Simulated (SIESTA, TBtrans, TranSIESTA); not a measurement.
# Transport through K chain with two Al atoms in line, part 2 of 5

How does K chain with two Al atoms in line carry current as the voltage rises? The current runs along the third cell vector; the first and last atoms are layers of the leads.

SIESTA 5.4.2, TranSIESTA 5.4.2 and TBtrans 5.4.2; PBEsol, numerical atomic orbitals (DZP), PseudoDojo norm-conserving files converted to PSML; Green functions with half-infinite leads (the session's first sound run).

So far. Step 2 (One principal layer of the lead): SIESTA lists orbital radii in bohr. The longest on the lead's atoms, 10.01 bohr, is 5.30 Å, so two such orbitals overlap up to 10.60 Å; the nearest atoms of layers two apart are 12.30 Å apart. The projectors of the pseudopotentials let the Hamiltonian reach a little farther than the overlap. Step 3 (The junction at zero bias, case first run): The open region is not held to a fixed charge; it ends 0.0097 electron over neutrality, which is small.

### Step 4. Transmission at zero bias, case first run

This step: PBEsol, numerical atomic orbitals (DZP), PseudoDojo norm-conserving files converted to PSML; open system by non-equilibrium Green functions (TBtrans 5.4.2).

T(E) comes from the Green function of the saved Hamiltonian with both leads attached, energy by energy.

Contents of TBT.fdf:

```
TS.Voltage 0 eV
%block TBT.k
  1 0 0 0.0
  0 1 0 0.0
  0 0 1 0.0
%endblock TBT.k
%block TBT.Contour.line
  from -2.0125 eV to 2.0125 eV
  delta 0.025 eV
  method mid-rule
%endblock TBT.Contour.line
TBT.T.Bulk true
TBT.DOS.Gf true
TBT.T.Eig 3
TBT.Elecs.Eta 0.0001 eV
TBT.DOS.A true
TBT.Current.Orb true
%include DEV.fdf
```

The run is started by

```
$ OMP_NUM_THREADS=1 mpirun -n 4 tbtrans TBT.fdf > main.tbt0.out
```

What it wrote:

```text
[set-up: chosen lines alone; mixer, timer, moment and ruler lines and repeats of a warning are left out throughout]
                           *  WELCOME TO TBtrans  *
reinit: Reading from file TBT.fdf
reinit: System Label: DEV
tbt: Number of transport k-points = 1
tbt: Electronic temperature (reference)             =  300.0000 K
tbt: No applied bias
tbt:           >> Electrodes <<
tbt: >> Left
tbt:   Chemical shift                               =    0.000000 eV
tbt:   Electronic temperature                       =  300.000000 K
tbt:   Electrode self-energy imaginary Eta          =  0.1000E-03 eV
tbt: >> Right
tbt:   Chemical shift                               =    0.000000 eV
tbt:   Electronic temperature                       =  300.000000 K
tbt:   Electrode self-energy imaginary Eta          =  0.1000E-03 eV
ts:              >> TBtrans contour <<
 Left principal cell is perfect!
 Right principal cell is perfect!
Region (6): [A]-device
  [ 3 -- 8 ]
  [ 1 -- 2 ]
  [ 3 -- 4 ]
  [ 9 -- 10 ]
  [ 7 -- 8 ]
Region (4): [TRI] device region
tbt: [memory] sum of electrode and sparse: 235.984 kB
tbt: Estimated file size of DEV.TBT.nc: 2.021 MB
[...]
Currents (ensure entire Fermi function window):
Left -> Right, V [V] / I [A]:  0.00000     V /  0.00000     A
Left -> Right, V [V] / P [W]:  0.00000     V /  0.00000     W
```

Wall time 0.68 s (4 MPI ranks of Arm Neoverse V2, shared host); peak memory 0.18 GiB.

This step gave:

* transmission at the Fermi level: 0.6388
* open channels of the lead: 0.9996
* conductance: 0.6382 G₀
* thermopower: 9.913 μV/K

One spin; set to 0 where a lead has no channel. Table of transmission by energy, zero at the Fermi level:

```
energy (eV)  transmission
    -2.0000             0
    -1.7500             0
    -1.5000             0
    -1.2500             0
    -1.0000             0
    -0.7500             0
    -0.5750         0.999
    -0.5000         0.953
    -0.2500         0.822
     0.0000         0.639
     0.2500         0.431
     0.5000         0.298
     0.7500         0.230
     1.0000         0.193
     1.2500         0.155
     1.5000        0.0707
     1.6750          1.98
     1.7500          1.55
     2.0000         0.840
```

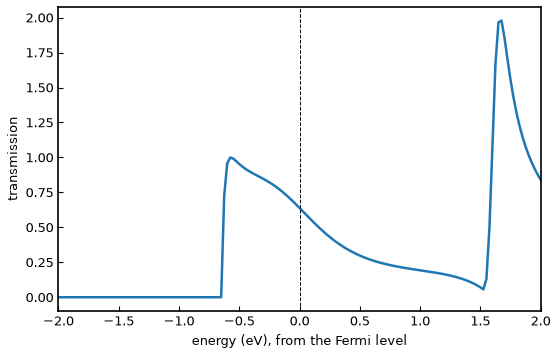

Transmission against energy.

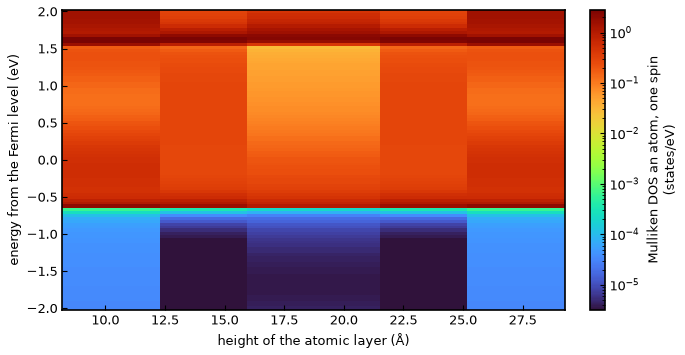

Mulliken DOS an atom, one spin over height of the atomic layer and energy from the Fermi level.

One spin. Table of open channels of the lead by energy, zero at the Fermi level:

```
energy (eV)  open channels of the lead
     -0.800                     9.2e-9
     -0.600                      0.999
     -0.400                      0.999
     -0.200                      0.999
      0.000                      1.000
      0.200                      1.000
      0.400                      1.000
      0.600                      1.000
      0.800                      1.000
      1.000                      1.000
      1.200                      1.000
      1.400                      1.000
      1.600                       2.00
      1.800                       2.00
      2.000                       2.00
```

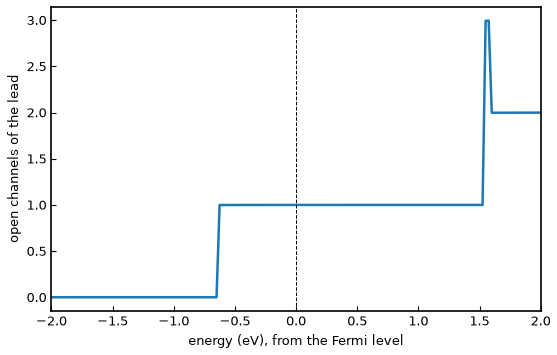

Open channels of the lead, plotted against energy.

The density of states, device has structure finer than the step of the table below, so its rows give means over 0.2 eV, whole bins alone (the curve runs from -2 to 2 eV). Peaks (eV: height): -0.62: 9.19, 1.62: 15.8.

One spin; device region. The density of states, device by energy, zero at the Fermi level; means over each step:

```
energy (eV)  density of states, device (states/eV)
       -0.8                                 2.9e-4
       -0.6                                   4.03
       -0.4                                   2.57
       -0.2                                   2.17
        0.0                                   2.00
        0.2                                   1.65
        0.4                                   1.31
        0.6                                   1.07
        0.8                                  0.973
        1.0                                  0.973
        1.2                                   1.01
        1.4                                  0.937
        1.6                                   9.84
        1.8                                   6.03
```

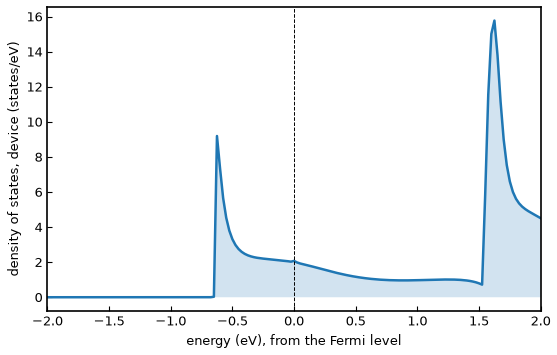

Density of states, device, plotted against energy.

Eigenchannel transmission against energy, zero at the Fermi level:

```
energy (eV)  channel 1  channel 2  channel 3
    -0.7500    6.0e-10    6.6e-13          0
    -0.5000      0.953    1.7e-12          0
    -0.2500      0.822    1.7e-12          0
     0.0000      0.639    1.7e-12          0
     0.2500      0.431    1.7e-12          0
     0.5000      0.298    1.7e-12          0
     0.7500      0.230    1.6e-12          0
     1.0000      0.193    1.5e-12          0
     1.2500      0.155    1.5e-12    1.2e-13
     1.5000     0.0707     3.0e-9     3.0e-9
     1.7500      0.777      0.777     8.4e-9
     2.0000      0.420      0.420     2.0e-7
```

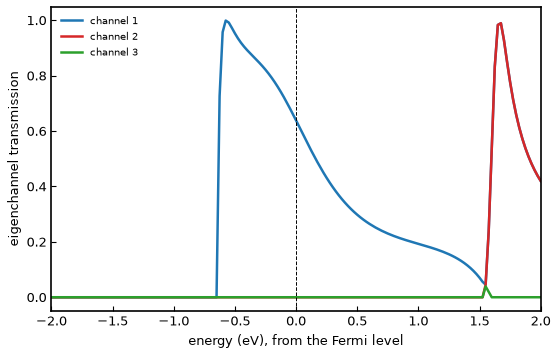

Eigenchannel transmission, plotted against energy.

The conductance is 0.638 G0. At the Fermi level one eigenchannel carries it, with T = 0.64. By hand: With G0 = 2e²/h = 77.48 µS, G = 0.638 × 77.48 µS = 49.4 µS, a resistance of 20.2 kΩ. Mott's formula S = −(π²k²T/3e) d ln T/dE has the factor 7.33 µV/K × eV at 300 K; T(−0.05 eV) = 0.6820 and T(+0.05 eV) = 0.5945 give a slope of -1.37 per eV and S ≈ 10.1 µV/K, against 9.91 from the full integral. The shot noise follows from the channels: F = ΣT(1 − T)/ΣT = 0.231 / 0.639 = 0.36.

### Step 5. The open system under bias, bias 0.25 V

This step: PBEsol, numerical atomic orbitals (DZP), PseudoDojo norm-conserving files converted to PSML; open system by non-equilibrium Green functions (TranSIESTA 5.4.2).

The lower lead's level is set to +0.125 eV and the upper one's to -0.125 eV. The run starts from the density of the voltage before, since a large jump in bias often fails to converge.

Contents of DEV.fdf:

```
SystemLabel DEV
NumberOfAtoms 10
NumberOfSpecies 2
%block ChemicalSpeciesLabel
  1 19 K
  2 13 Al
%endblock ChemicalSpeciesLabel
LatticeConstant 1.0 Ang
%block LatticeVectors
  9.000000 0.000000 0.000000
  0.000000 9.000000 0.000000
  0.000000 0.000000 37.457800
%endblock LatticeVectors
AtomicCoordinatesFormat Ang
%block AtomicCoordinatesAndAtomicSpecies
  4.500000 4.500000 2.050000 1
  4.500000 4.500000 6.150000 1
  4.500000 4.500000 10.250000 1
  4.500000 4.500000 14.350000 1
  4.500000 4.500000 17.528900 2
  4.500000 4.500000 19.928900 2
  4.500000 4.500000 23.107800 1
  4.500000 4.500000 27.207800 1
  4.500000 4.500000 31.307800 1
  4.500000 4.500000 35.407800 1
%endblock AtomicCoordinatesAndAtomicSpecies
XC.Functional GGA
XC.Authors PBEsol
PAO.BasisSize DZP
PAO.EnergyShift 0.01 Ry
PAO.SplitNorm 0.15
Mesh.Cutoff 300 Ry
ElectronicTemperature 300 K
Spin non-polarized
MaxSCFIterations 120
SCF.MustConverge true
SCF.DM.Tolerance 0.002
SCF.H.Tolerance 0.03 eV
TS.SCF.DM.Tolerance 0.0001
TS.SCF.H.Tolerance 3.675e-04 Ry
SCF.Mixer.Method Pulay
SCF.Mixer.Weight 0.1
SCF.Mixer.History 4
WriteMullikenPop 1
%block kgrid.MonkhorstPack
  1 0 0 0.0
  0 1 0 0.0
  0 0 5 0.0
%endblock kgrid.MonkhorstPack
%block TS.Elecs
  Left
  Right
%endblock TS.Elecs
%block TS.Elec.Left
  HS ELEC.TSHS
  DM-init bulk
  chemical-potential Left
  semi-inf-direction -A3
  electrode-position 1
  bulk true
  Eta 0.0001 eV
  Out-of-core true
  tbt.Out-of-core false
%endblock TS.Elec.Left
%block TS.Elec.Right
  HS ELEC.TSHS
  DM-init bulk
  chemical-potential Right
  semi-inf-direction +A3
  electrode-position end -1
  bulk true
  Eta 0.0001 eV
  Out-of-core true
  tbt.Out-of-core false
%endblock TS.Elec.Right
%block TS.ChemPots
  Left
  Right
%endblock TS.ChemPots
%block TS.ChemPot.Left
  mu V/2
  contour.eq
    begin
      C-Left
      T-Left
    end
%endblock TS.ChemPot.Left
%block TS.Contour.C-Left
  part circle
  from -60.0 eV + V/2 to -10 kT + V/2
  points 40
  method g-legendre
%endblock TS.Contour.C-Left
%block TS.Contour.T-Left
  part tail
  from prev to inf
  points 10
  method g-fermi
%endblock TS.Contour.T-Left
%block TS.ChemPot.Right
  mu -V/2
  contour.eq
    begin
      C-Right
      T-Right
    end
%endblock TS.ChemPot.Right
%block TS.Contour.C-Right
  part circle
  from -60.0 eV - V/2 to -10 kT - V/2
  points 40
  method g-legendre
%endblock TS.Contour.C-Right
%block TS.Contour.T-Right
  part tail
  from prev to inf
  points 10
  method g-fermi
%endblock TS.Contour.T-Right
TS.Elecs.Neglect.Principal true
TS.Contours.Eq.Pole 2.5 eV
%block TS.Contours.nEq
  neq
%endblock TS.Contours.nEq
%block TS.Contour.nEq.neq
  part line
  from -|V|/2 - 5 kT to |V|/2 + 5 kT
  delta 0.02 eV
  method mid-rule
%endblock TS.Contour.nEq.neq
SaveElectrostaticPotential true
DM.UseSaveDM true
SolutionMethod transiesta
TS.Voltage 0.25 eV
TS.SCF.dQ.Converge false
TS.Contours.nEq.Eta 0.005 eV
```

The run is started by

```
$ OMP_NUM_THREADS=1 mpirun -n 4 siesta DEV.fdf > main.scf0.25.out
```

What it wrote:

```text
[set-up: chosen lines alone; mixer, timer, moment and ruler lines and repeats of a warning are left out throughout]
                           *  WELCOME TO SIESTA  *
reinit: Reading from file DEV.fdf
reinit: System Label: DEV
Semicore shell(s) with  8 electrons included in the valence for K
# WARNING: This information might be incomplete!
siesta: System type = bulk
initatomlists: Number of atoms, orbitals, and projectors:     10    98   180
redata: Spin configuration                          = none
redata: Mesh Cutoff                                 =   300.0000 Ry
redata: Max. number of SCF Iter                     =      120
Total number of electrons:    78.000000
siesta: k-grid: Number of k-points = 3
ts: Voltage                                         =    0.2500 Volts
ts: Electronic temperature                          =  300.000000 K
ts: Solution method                                 =    BTD
ts:           >> Electrodes <<
ts: >> Left
ts:   Semi-infinite direction for electrode         = negative wrt. E3
ts:   Chemical shift                                =    0.125000 eV
ts:   Electronic temperature                        =  300.000000 K
ts:   Bulk H, S in electrode region                 =    T
ts: >> Right
ts:   Semi-infinite direction for electrode         = positive wrt. E3
ts:   Chemical shift                                =   -0.125000 eV
ts:   Electronic temperature                        =  300.000000 K
ts:   Bulk H, S in electrode region                 =    T
ts:            >> Residual contour <<
ts:    Number of poles                              =   16
ts:    Number of poles                              =   16
ts:          >> Equilibrium contour <<
ts:         >> non-Equilibrium contour <<
 Left principal cell is perfect!
 Right principal cell is perfect!
Attempting to read DM, EDM from TSDE file... Succeeded...
                     *  WELCOME TO TRANSIESTA  *
InitMesh: MESH = 96 x 96 x 400 = 3686400
InitMesh: Mesh cutoff (required, used) =   300.000   314.456 Ry
[...]
transiesta: Charge distribution, target =     78.00000
Total charge                  [Q]  :     78.00947
Device                        [D]  :     41.73533
Left                          [E1] :    17.72262
Left                 / device [C1] :     0.27576
Right                         [E2] :    17.72262
Right                / device [C2] :     0.27576
Other                         [O]  :      0.27738
Excess charge                [dQ]  :  9.46722E-03
ts-q:         D        E1        C1        E2        C2         dQ
ts-q:    43.529    17.723     0.263    17.723     0.261  0.178E+01
[...]
iscf     Eharris(eV)        E_KS(eV)     FreeEng(eV)     dDmax    Ef(eV) dHmax(eV)
ts-scf:    1    -8182.534734    -8212.028158    -8212.028158  0.313830 -2.353360 20.085025
ts-q:    36.384    17.723    -0.439    17.723    -0.457 -0.679E+01
ts-scf:    2    -7907.627570    -8163.070717    -8163.070717  0.706704 -2.353360 39.664891
ts-q:    38.962    17.723     0.260    17.723     0.305 -0.275E+01
ts-scf:    3    -8245.422526    -8187.838380    -8187.838380  0.733231 -2.353360 30.932915
ts-q:    39.788    17.723     0.262    17.723     0.276 -0.195E+01
ts-scf:    4    -8218.796979    -8201.722833    -8201.722833  0.130039 -2.353360 21.852424
ts-q:    42.235    17.723     0.260    17.723     0.279  0.497E+00
ts-scf:    5    -8212.751944    -8219.508326    -8219.508326  0.377168 -2.353360  5.401984
ts-q:    41.110    17.723     0.260    17.723     0.278 -0.628E+00
ts-scf:    6    -8206.590836    -8216.328776    -8216.328776  0.183703 -2.353360  6.996404
ts-q:    41.223    17.723     0.260    17.723     0.280 -0.514E+00
ts-scf:    7    -8217.897221    -8217.038106    -8217.038106  0.018526 -2.353360  5.757584
ts-q:    41.956    17.723     0.259    17.723     0.281  0.219E+00
ts-scf:    8    -8219.488138    -8219.482416    -8219.482416  0.119096 -2.353360  2.375547
ts-q:    41.710    17.723     0.259    17.723     0.281 -0.264E-01
ts-scf:    9    -8218.463985    -8219.071465    -8219.071465  0.040159 -2.353360  0.293148
ts-q:    41.734    17.723     0.259    17.723     0.281 -0.301E-02
ts-scf:   10    -8219.184573    -8219.129450    -8219.129450  0.003525 -2.353360  0.071161
ts-q:    41.746    17.723     0.259    17.723     0.281  0.982E-02
ts-scf:   11    -8219.182854    -8219.157054    -8219.157054  0.002161 -2.353360  0.063696
ts-q:    41.747    17.723     0.259    17.723     0.281  0.104E-01
ts-scf:   12    -8219.146725    -8219.151923    -8219.151923  0.000826 -2.353360  0.068659
ts-q:    41.743    17.723     0.259    17.723     0.281  0.552E-02
ts-scf:   13    -8219.112127    -8219.131836    -8219.131836  0.001113 -2.353360  0.017260
ts-q:    41.744    17.723     0.259    17.723     0.281  0.674E-02
ts-scf:   14    -8219.133555    -8219.132754    -8219.132754  0.000319 -2.353360  0.029727
ts-q:    41.743    17.723     0.259    17.723     0.281  0.606E-02
ts-scf:   15    -8219.126818    -8219.129760    -8219.129760  0.000257 -2.353360  0.022682
ts-q:    41.743    17.723     0.259    17.723     0.281  0.588E-02
ts-scf:   16    -8219.126882    -8219.128309    -8219.128309  0.000119 -2.353360  0.020203
ts-q:    41.743    17.723     0.259    17.723     0.281  0.571E-02
ts-scf:   17    -8219.127575    -8219.127932    -8219.127932  0.000051 -2.353360  0.018161
ts-q:    41.741    17.723     0.259    17.723     0.281  0.396E-02
ts-scf:   18    -8219.121639    -8219.124716    -8219.124716  0.000405 -2.353360  0.002053
ts-q:    41.741    17.723     0.259    17.723     0.281  0.416E-02
ts-scf:   19    -8219.126338    -8219.125535    -8219.125535  0.000056 -2.353360  0.000759
SCF Convergence by DM+H criterion
max |DM_out - DM_in|         :     0.0000563297
max |H_out - H_in|      (eV) :     0.0007588143
     Q(TS) - Q(dev)          :     0.0041591317
SCF cycle converged after 19 iterations
[...]
siesta: E_KS(eV) =            -6639.6894
[...]
Max    0.934292    constrained
[...]
Max    0.934292    constrained
[...]
transiesta: Charge distribution, target =     78.00000
Total charge                  [Q]  :     78.00416
Device                        [D]  :     41.74143
Left                          [E1] :    17.72262
Left                 / device [C1] :     0.25920
Right                         [E2] :    17.72262
Right                / device [C2] :     0.28091
Other                         [O]  :      0.27738
Excess charge                [dQ]  :  4.15913E-03
[...]
siesta: Final energy (eV):
siesta:  Band Struct. =   -1475.292958
siesta:       Kinetic =    2276.834982
siesta:       Hartree =    3731.274201
siesta:         Edftu =       0.000000
siesta:       Eso     =       0.000000
siesta:    Ext. field =       0.000000
siesta:         Exch. =   -1309.201730
siesta:         Corr. =    -109.891174
siesta:     Bulk bias =       0.000000
siesta:   Exch.-corr. =   -1419.092903
siesta:  Ion-electron =   -9899.513807
siesta:       Ion-ion =   -1329.191838
siesta:       Ekinion =       0.000000
siesta: D3 dispersion =       0.000000
siesta:         Total =   -6639.689365
ts:         E-dN  =       0.113997
ts:     Band Stru =    -751.686167
ts:       Kinetic =    1158.757227
ts:      Ion-elec =  -10360.872223
ts:         Total =   -8219.125535
siesta:         Fermi =      -2.353360
siesta: Atomic forces (eV/Ang):
siesta:      1   -0.000000   -0.000000   -0.043137
siesta:      2   -0.000000    0.000000    0.078936
siesta:      3   -0.000000    0.000000   -0.083789
siesta:      4   -0.000000   -0.000000   -0.158646
siesta:      5    0.000000   -0.000000   -0.924419
siesta:      6   -0.000000    0.000000    0.934292
siesta:      7    0.000000   -0.000000    0.145462
siesta:      8    0.000000   -0.000000   -0.059434
siesta:      9   -0.000000    0.000000    0.086139
siesta:     10   -0.000000   -0.000000    0.008773
siesta: ----------------------------------------
siesta:    Tot   -0.000000   -0.000000   -0.015821
[...]
WARNING: BASIS_ENTHALPY and BASIS_HARRIS_ENTHALPY files are deprecated. They will be removed in future releases.
[...]
Mulliken Atomic Populations:
Atom #   charge [q] valence [e]  Species
     1     0.000296    8.999704  K
     2     0.008794    8.991206  K
     3    -0.061595    9.061595  K
     4     0.082119    8.917881  K
     5    -0.030017    3.030017  Al
     6    -0.033392    3.033392  Al
     7     0.080216    8.919784  K
     8    -0.048813    9.048813  K
     9    -0.002165    9.002165  K
    10     0.000398    8.999602  K
--------------------
 Total    -0.004159
dhscf: Vacuum level (max, mean) =    0.864112    0.221608 eV
[...]
Job completed
Job completed
```

Elapsed: 25 s, on 4 MPI ranks; peak memory 1.3 GiB.

This step gave:

```yaml
excess_charge_of_the_open_region: 0.00416 e
```

Electrostatic, mean over the points within 1.5 Å of the atoms' projections. Table of potential energy less that at 0 V, bias 0.25 V by z:

```
z (Å)  potential energy less that at 0 V, bias 0.25 V (eV)
    0                                                0.125
    5                                                0.103
   10                                               0.0706
   15                                               1.0e-3
   20                                                0.153
   25                                              -0.0379
   30                                               -0.114
   35                                               -0.118
```

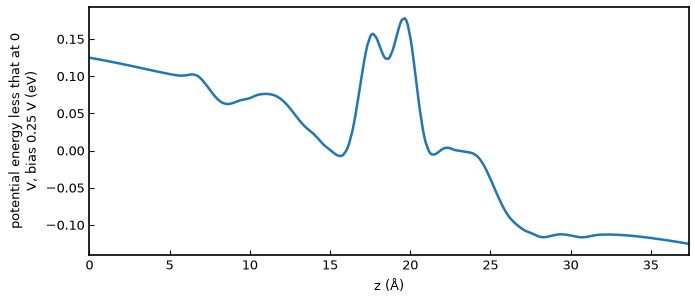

Potential energy less that at 0 V, bias 0.25 V against z.

The open region is not held to a fixed charge; it ends 0.0042 electron over neutrality, which is small.

(Part 2 of 5 ends here.)

[Logs are printed without paths, hosts, clocks, repeated set-up lines and the standing remarks that a program may print on its own settings, such as how far it seeks lower states.]

[Hosts, paths, dates, database ids (printed as entryN), source tags and the programs' standing remarks are cut or masked in the printed files.]

[The hand estimate by Mott's formula is printed only where it lies within 25 % of the full integral.]
